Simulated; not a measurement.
Run report: Si, single-point calculation

- system: Si (I4₁/amd, 2 atoms in the cell)
- method: DFT PBE, scalar-relativistic, plane waves, PAW, no spin polarisation

The structure was made by swapping elements on the sites of another compound; it need not be a known phase. It belongs to a series of runs on one base structure; here: beta-tin type (I4_1/amd, No. 141). Figures and captions count atoms from 1; the log counts them from 0 in places.

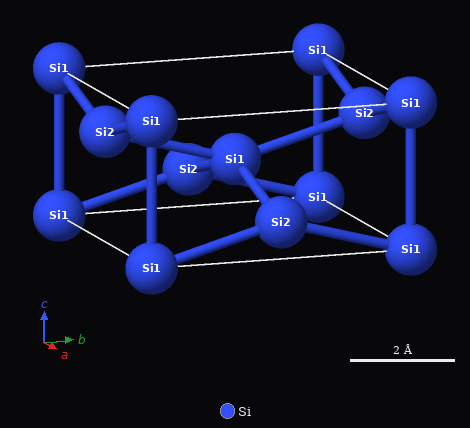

Fig. 1: The input geometry (ball-and-stick view of the cell 2 times as large as that of the calculation, set on its symmetry axes, seen slightly off an axis; atoms are numbered from 1 in the order of the input).

Summary:

```csv
quantity,value
outcome,converged
space group (tolerance 0.01 Å),I4₁/amd (141)
electrons treated,8
free energy,−1270.3223 eV
Fermi energy,6.056 eV
gap on the k-point mesh,none (metallic)
pressure,−15.70 GPa
largest force (length of the vector),under 0.001 eV/Å
hardware,"1 thread of an x86-64 CPU, shared host"
wall time,0.62 s
peak memory,0.36 GiB
```

Notes:

The cell is under a tension of 15.7 GPa at this level, so it is not at its equilibrium volume.

The input:
```yaml
crystal:
  lattice:
    - [-2.6671166687, 2.6671166687, 1.4549613763]
    - [2.6671166687, -2.6671166687, 1.4549613763]
    - [2.6671166687, 2.6671166687, -1.4549613763]
  atoms:
    - { symbol: Si, position: [0.0, 0.0, 0.0] }
    - { symbol: Si, position: [0.75, 0.25, 0.5] }
basis:
  ecutwfc: 420
kpoints:
  mp_grid: { grid: [8, 8, 8] }
hamiltonian:
  xc: pbe
scf:
  occupations: { method: gaussian, width: 0.1 }
  lower_state_search: "off"
output:
  forces: true
  stress: true
  eigenvalues: true
```

What the program printed:
```
Engine: dft, x86_64-unknown-linux-gnu
Pseudopotentials: kind: paw
Pseudopotential: Si, paw, valence charge 4, recommended cutoff 420 eV (normal), Si.paw
Functional definition: PBE
  parameter kappa = 0.804
  parameter beta = 0.06672455060314922
  exchange = pbe_x(kappa = kappa, mu = beta*pi^2/3)
  correlation = pbe_c(beta = beta)
Crystal: 2 atoms, lattice volume = 41.400 Å³
Basis set: ecut = 420 eV, 797 PW (Γ), exchange–correlation on 60×60×60 points (8 copies of the dense FFT grid, shifted against one another)
Bands: 8, of which v1, the nominal top of the filled ones, is band 4 counted from 1 (3 counted from 0)
Symmetry: 16 space group operations
Space group: I41/amd (ITA 141), of the structure as read, at distance tolerance 3.5e-5 Å
k-points: 59 of 512
Non-local potential: Si, projectors of the file, l = 0: 2, l = 1: 2, l = 2: 2
PAW form: soft (Blöchl's): semilocal exchange-correlation on the pseudo side does not see the compensation charge
PAW one-centre angular grid: Si, 110 points (default); XC on 64 Gauss nodes
Initial density: superposition of atomic densities (neutral atoms: chi_scale 0, normalization atom), corrected by the library's trained network
Initial wavefunctions: pseudopotential atomic-orbital guess
Functional: x = pbe(κ = 0.804, μ = 0.2195149727645171), c = pbe(β = 0.06672455060314922)
SCF iter   1: F=—  HF=-1270.322296 eV  |F-HF|=—  |Δ(HF+E_count)|=         —  Δρ=1.96e-3  dr2=1.35e-3  ethr=1.77e-3  ⟨swp⟩=5.6  Hψ=3842  notcnv=0
preconditioner: auto → none  [metal: Δε(μ)=0.045 eV  Ē_g=8.250 eV  σ=0.100 eV  W_gap=0.25  n_scr=4 (ndim 8)  ℏωp=16.3 eV  f_vac=0.000  D(μ)=1.10/eV (n_scr^D=4)  sad-step TF]
SCF iter   2: F=—  HF=-1270.322213 eV  |F-HF|=—  |Δ(HF+E_count)|=   8.31e-5  Δρ=1.14e-3  dr2=4.67e-4  ethr=1.69e-5  ⟨swp⟩=1.6  Hψ=993  notcnv=0
SCF iter   3: F=—  HF=-1270.322299 eV  |F-HF|=—  |Δ(HF+E_count)|=   8.63e-5  Δρ=1.24e-4  dr2=6.92e-6  ethr=5.83e-6  ⟨swp⟩=2.0  Hψ=700  notcnv=0
SCF iter   4: F=—  HF=-1270.322284 eV  |F-HF|=—  |Δ(HF+E_count)|=   1.46e-5  Δρ=3.93e-5  dr2=5.94e-7  ethr=8.65e-8  ⟨swp⟩=1.8  Hψ=646  notcnv=0
iter 5 did not close the SCF: its close was put off for the readings that it lacked (scf_convergence_deferred on its scf_iter line)
SCF iter   5: F=-1270.322284 eV  HF=-1270.322284 eV  |F-HF|=1.37e-8  |Δ(HF+E_count)|=   3.98e-8  Δρ=7.40e-6  dr2=2.87e-8  ethr=7.42e-9  ⟨swp⟩=2.4  Hψ=700  notcnv=0
SCF iter   6: F=-1270.322284 eV  HF=-1270.322284 eV  |F-HF|=7.39e-10  |Δ(HF+E_count)|=   1.00e-8  Δρ=1.81e-6  dr2=1.66e-9  ethr=3.59e-10  ⟨swp⟩=2.3  Hψ=1675  notcnv=0
SCF 1 converged in 6 iterations: F = -1270.322284 eV  dr2 = 1.66e-9
  greatest PAW one-centre occupation: 0.672 electrons in one spin orbital (limit 2), on the Si atom at site 1 (counted from 0), in its partial waves of l = 0
```

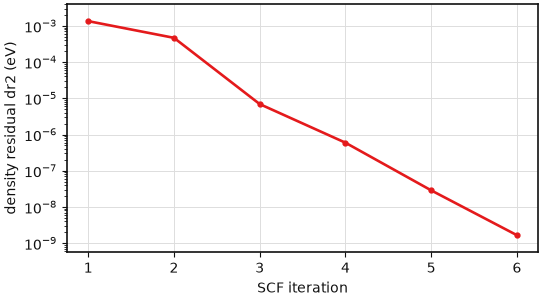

Fig. 2: Convergence of the self-consistent field: density residual dr2 against the SCF iteration. The residual falls at every step.

```
SCF converged after 6 iterations
Free energy (F): -1270.322284 eV
Harris-Foulkes:  -1270.322284 eV  (|F-HF|=7.39e-10)
Internal energy: -1270.316814 eV  (E = F + TS)
E sigma→0 (E₀):  -1270.319549 eV
Entropy (-TS):   -0.005471 eV (-2.735 meV/atom)
Fermi energy:    6.055960 eV
--- Per-component energies (eV) ---
  E_band       = 12.399300
  E_kinetic    = 71.921403
  E_local      = -25.673095  (includes V_loc(G=0)·N_el)
  E_nonlocal   = 49.881475
  E_hartree    = 4.469927
  E_xc         = -107.213178
  E_vxc        = -89.245041  (∫ρ·V_xc dr)
  E_paw        = -1023.865504  (= ΣΔE_a)
  E_vpaw       = -3.425415  (= ΣTr[D̂ρ^β])
  E_aug_tail   = 0.000014  (compensation charges beyond the density's cutoff)
  E_ewald      = -239.837857
  E_smearing   = -0.005471  (= −TS)
  E_closure    = -0.000000  (closes the sum)
  Σ components = -1270.322284   (vs F -1270.322284, Δ=0.00e0)
--- Forces (eV/Å), atoms counted from 1 ---
  atom   1  Si     0.00000000     0.00000000     0.00000000
  atom   2  Si    -0.00000000     0.00000000     0.00000000
  max |Σ_I F_I| component: 8.33e-17 eV/Å
--- Stress (GPa, compression-positive) ---
      -17.157473       0.000000       0.000000
        0.000000     -17.157473      -0.000000
       -0.000000      -0.000000     -12.788360
  P = ⅓ Tr σ = -15.7011 GPa (-157.011 kbar)
--- Band table (eV; the first three rows and the last of 59) ---
  k-point 0: bands = ["-5.2438", "2.8720", "4.2063", "4.2063", "8.7459", "12.4397", "12.6303", "12.6303"]
  k-point 1: bands = ["-5.0904", "1.7098", "4.3508", "4.9974", "9.5319", "10.9244", "11.9570", "12.9098"]
  k-point 2: bands = ["-4.6317", "0.0439", "4.7831", "5.8884", "9.2535", "10.5959", "11.5277", "12.7236"]
  k-point 58: bands = ["-1.3947", "-1.3947", "1.1461", "1.1461", "11.1356", "11.1356", "15.2010", "15.2010"]
```
